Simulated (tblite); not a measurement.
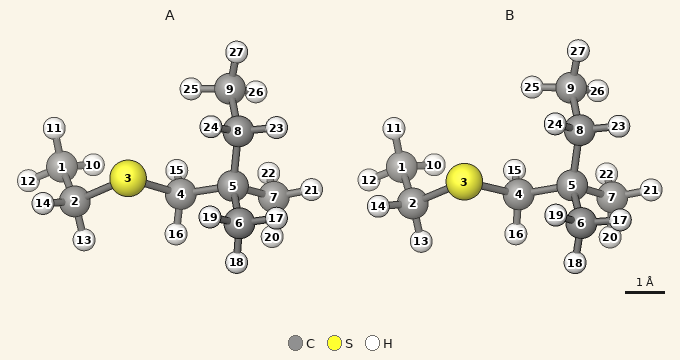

Two geometries of C8H18S, drawn at one scale. One is the start of a relaxation, the other its converged end. Style: ball-and-stick. Shown at a tilt.

The calculation used GFN2-xTB geometry optimisation, gas phase in tblite. 

Q: Which one is relaxed?

A: Structure A is the relaxed one. Over 59 geometry steps the energy falls by 2.91 kcal/mol. H19 moves most after the best rigid fit: 0.21 Å. By element the largest moves are H 0.21 Å, S 0.13 Å, C 0.08 Å. Near-neighbour distances that change, for instance: C5–C6 1.556 → 1.532 Å, C5–C8 1.559 → 1.539 Å, C4–C5 1.550 → 1.530 Å, C2–S3 1.804 → 1.824 Å. Bond angles that change, for instance: S3–C4–C5 116.3° → 112.6°, S3–C2–H14 108.2° → 104.5°, H15–C4–H16 106.1° → 109.1°.

Run time: the GFN2-xTB geometry optimisation behind this (27 atoms in its input) took 0.55 s on one thread of Intel Xeon, with a peak memory of 0.18 GiB. The host was shared, so the time is rough.
